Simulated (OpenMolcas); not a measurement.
**H2 (hydrogen), step by step**

Wanted: the energy (HF/cc-pVTZ), then the vertical excitations (CASSCF(2,4)/cc-pVTZ), then the vertical excitations (CASPT2(2,4)/cc-pVTZ) of H2 (hydrogen). 

The results are computed with OpenMolcas 26.06.

### Step 1. The system as given

H2: 2 atoms, total charge 0, spin state singlet. As SMILES, `[H][H]`. The shape is that of a PBE0-D4/def2-TZVP optimisation.

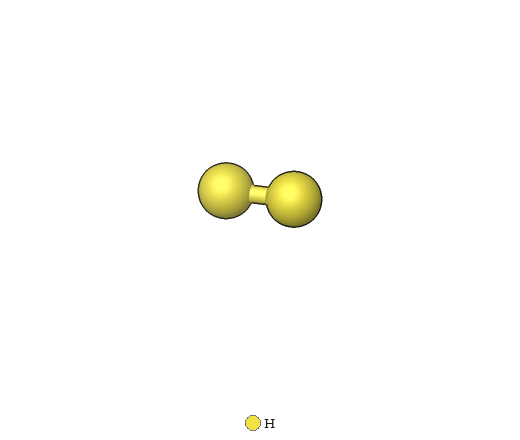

Viewed from a chosen angle; hydrogen yellow.

### Step 2. The energy at HF/cc-pVTZ (RICD fitting) (run 1)

The input, step1.input:

```
&GATEWAY
  Coord
  2
  angstrom
  H        0.319300      -0.099200       0.165500
  H       -0.319300       0.099200      -0.165500
  Basis=cc-pVTZ
  Group=NoSym
  RICD

&SEWARD

&SCF
  PrOrbitals=0
```

Started as:

```bash
$ export MOLCAS_MEM=1860
$ pymolcas step1.input > step1.log
```

The program printed:

```text
--- Start Module: gateway ---
[...]
--- Stop Module: gateway /rc=_RC_ALL_IS_WELL_ ---
--- Start Module: seward ---
[...]
      Basis functions           28
--- Stop Module: seward /rc=_RC_ALL_IS_WELL_ ---
--- Start Module: scf ---
[...]
       Convergence after   7 Iterations
[...]
::    Total SCF energy                                 -1.1328938117
[...]
      Total spin, S                                     0.0000000000
[...]
      Total electronic charge=    2.000000
      Total            charge=   -0.000000
[...]
      Dipole Moment (debye):
      Origin of the operator (angstrom)=   -0.0000    0.0000   -0.0000
                   X= -4.9577E-12               Y=  1.5394E-12               Z= -2.5682E-12           Total=  5.7917E-12
      Quadrupole Moment (debye*angstrom):
[...]
--- Stop Module: scf /rc=_RC_ALL_IS_WELL_ ---
[...]
```

It took 1.6 s on 1 thread of Arm Neoverse V1, shared host; peak memory 0.083 GiB.

### Step 3. The vertical excitations at CASSCF(2,4)/cc-pVTZ (RICD fitting, 3 states averaged) (run 2)

The input, step2.inp:

```
* H2 CASSCF

&GATEWAY
  Coord
  2
  angstrom
  H        0.319300      -0.099200       0.165500
  H       -0.319300       0.099200      -0.165500
  Basis = cc-pVTZ
  Group = NoSym
  RICD

&SEWARD

&RASSCF
  FileOrb = $CurrDir/step1.ScfOrb
  Spin = 1
  Nactel = 2 0 0
  Inactive = 0
  Ras2 = 4
  CIRoot = 3 3 1
  OrbListing = Nothing
  OrbAppear = Compact
```

Started as:

```bash
$ export MOLCAS_MEM=1860
$ pymolcas step2.inp > step2.log
```

The program printed:

```text
--- Start Module: gateway ---
[...]
--- Stop Module: gateway /rc=_RC_ALL_IS_WELL_ ---
--- Start Module: seward ---
[...]
      Basis functions           28
--- Stop Module: seward /rc=_RC_ALL_IS_WELL_ ---
--- Start Module: rasscf ---
[...]
      Number of active orbitals                  4
[...]
      Spin quantum number                      0.0
[...]
      Active orbitals                            4
[...]
      Number of CSFs                            10
[...]
      Number of root(s) required                 3
[...]
      Convergence after  8 iterations
[...]
      printout of CI-coefficients larger than  0.05 for root  1
      energy=      -1.149847
      conf/sym  1111     Coeff  Weight
             1  2000   0.97160 0.94401
             4  u0d0   0.21129 0.04464
             7  0u0d  -0.06703 0.00449
            10  0002  -0.06699 0.00449
[...]
      Natural orbitals and occupation numbers for root  1
      sym 1:   1.974712   0.000108   0.003270   0.021910
      Natural orbitals and occupation numbers for root  2
      sym 1:   0.999908   0.999908   0.000092   0.000092
      Natural orbitals and occupation numbers for root  3
      sym 1:   1.263278   0.002591   0.722756   0.011375
      ************************************************************************************************************************
      *                                                    Final results                                                     *
[...]
::    RASSCF root number  1 Total energy:     -1.14984691
::    RASSCF root number  2 Total energy:     -0.66320781
::    RASSCF root number  3 Total energy:     -0.52587071
[...]
      Total electronic charge=    2.000000
      Total            charge=   -0.000000
[...]
      Dipole Moment (debye):
      Origin of the operator (angstrom)=   -0.0000    0.0000   -0.0000
                   X=  1.9491E-11               Y= -6.0253E-12               Z=  9.9265E-12           Total=  2.2688E-11
      Quadrupole Moment (debye*angstrom):
[...]
--- Stop Module: rasscf /rc=_RC_ALL_IS_WELL_ ---
[...]
```

It took 2.2 s on 1 thread of Arm Neoverse V1, shared host; peak memory 0.083 GiB.

The roots found:

```csv
excited state,energy (eV)
1,13.242
2,16.979
```

### Step 4. The vertical excitations at CASPT2(2,4)/cc-pVTZ (RICD fitting, ipea shift 0.25 Eh, pt2 variant MS, 3 states averaged) (run 3)

The input, step3.input:

```
&GATEWAY
  COORD
  2
  angstrom
  H        0.319300      -0.099200       0.165500
  H       -0.319300       0.099200      -0.165500
  BASIS
  cc-pVTZ
  GROUP
  NoSym
  RICD

&SEWARD

&RASSCF
  FILEORB
  $CurrDir/step2.RasOrb
  SPIN
  1
  NACTEL
  2 0 0
  INACTIVE
  0
  RAS2
  4
  CIROOT
  3 3 1
  ORBLISTING
  Nothing
  ORBAPPEAR
  Compact

&CASPT2
  MULTISTATE
  all
  IMAGINARY
  0.2

&RASSI
  NROFJOBIPHS
  1 all
  IPHNAMES
  JOBMIX
  EJOB
```

Started as:

```bash
$ export MOLCAS_MEM=1860
$ pymolcas step3.input > step3.log
```

The program printed (excerpt; [...] marks lines left out):

```text
[...]
      Basis functions           28
[...]
      Number of active orbitals                  4
[...]
      Spin quantum number                      0.0
[...]
      Active orbitals                            4
[...]
      Number of CSFs                            10
[...]
      Number of root(s) required                 3
[...]
      Convergence after  4 iterations
[...]
      printout of CI-coefficients larger than  0.05 for root  1
      energy=      -1.149847
      conf/sym  1111     Coeff  Weight
             1  2000   0.97160 0.94401
             4  u0d0   0.21129 0.04464
             7  0u0d  -0.06703 0.00449
            10  0002  -0.06699 0.00449
[...]
      Natural orbitals and occupation numbers for root  1
      sym 1:   1.974712   0.000108   0.003270   0.021911
      Natural orbitals and occupation numbers for root  2
      sym 1:   0.999908   0.999908   0.000092   0.000092
      Natural orbitals and occupation numbers for root  3
      sym 1:   1.263278   0.002591   0.722756   0.011375
      ************************************************************************************************************************
      *                                                    Final results                                                     *
[...]
::    RASSCF root number  1 Total energy:     -1.14984692
::    RASSCF root number  2 Total energy:     -0.66320781
[...]
      Total electronic charge=    2.000000
      Total            charge=   -0.000000
[...]
      Dipole Moment (debye):
      Origin of the operator (angstrom)=   -0.0000    0.0000   -0.0000
                   X=  1.2366E-11               Y= -3.8158E-12               Z=  6.2361E-12           Total=  1.4365E-11
      Quadrupole Moment (debye*angstrom):
[...]
--- Start Module: caspt2 ---
[...]
::    MS-CASPT2 Root  3     Total energy:     -0.53248164
[...]
::    RASSI State    1     Total energy:      -1.16861243993924
::    RASSI State    2     Total energy:      -0.67684873148636
::    RASSI State    3     Total energy:      -0.53248164346447
[...]
  SPIN-FREE ENERGIES:
  (Shifted by EMIN (a.u.) =         -1.1686124399)
 SF State       Relative EMIN(au)   Rel lowest level(eV)    D:o, cm**(-1)
     1             0.0000000000        0.0000000000              0.0000
     2             0.4917637085       13.3815722125         107929.6586
     3             0.6361307965       17.3100008058         139614.5721
[...]
--- Stop Module: rassi /rc=_RC_ALL_IS_WELL_ ---
[...]
```

Wall time 2.3 s (1 thread of Arm Neoverse V1, shared host); peak memory 0.083 GiB.

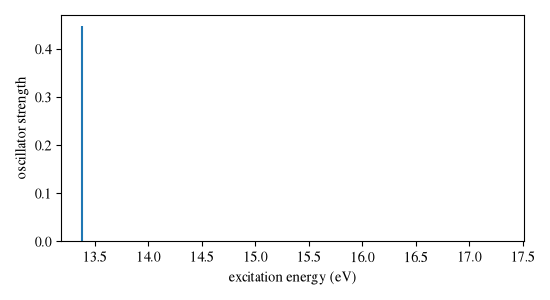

Vertical excitations as sticks.

The roots found:

```csv
excited state,energy (eV),strength
1,13.382,0.4481
2,17.310,0.0000
```

### Step 5. Summary of results

```
                                                                     quantity        value
                                              run 1, HF/cc-pVTZ: total energy  -1.13289 Eh
                                             run 1, HF/cc-pVTZ: dipole moment       0.00 D
                                               run 1, HF/cc-pVTZ: HOMO energy    -16.13 eV
                                               run 1, HF/cc-pVTZ: LUMO energy      4.53 eV
                                             run 1, HF/cc-pVTZ: HOMO–LUMO gap     20.66 eV
                  run 2, CASSCF(2,4)/cc-pVTZ: energy of the lowest of 3 roots  -1.14985 Eh
                   run 2, CASSCF(2,4)/cc-pVTZ: dipole moment (CASSCF density)       0.00 D
run 2, CASSCF(2,4)/cc-pVTZ: lowest excitation energy within this active space     13.24 eV
                  run 3, CASPT2(2,4)/cc-pVTZ: energy of the lowest of 3 roots  -1.16861 Eh
                   run 3, CASPT2(2,4)/cc-pVTZ: dipole moment (CASSCF density)       0.00 D
run 3, CASPT2(2,4)/cc-pVTZ: lowest excitation energy within this active space     13.38 eV
```

**Reading.** The orbitals (run 2, CASSCF(2,4)/cc-pVTZ) are averaged over several states, so each root lies above its own optimum (it can stand above Hartree-Fock), and forces and dipoles share that bias. The basis has no diffuse functions, so Rydberg states are missing or pushed up, and the true lowest state may lie lower. The orbitals (run 3, CASPT2(2,4)/cc-pVTZ) are averaged over several states, so each root lies above its own optimum (it can stand above Hartree-Fock), and forces and dipoles share that bias. The brightest of the 2 transitions from the ground state lies at 13.38 eV (93 nm, f = 0.448).
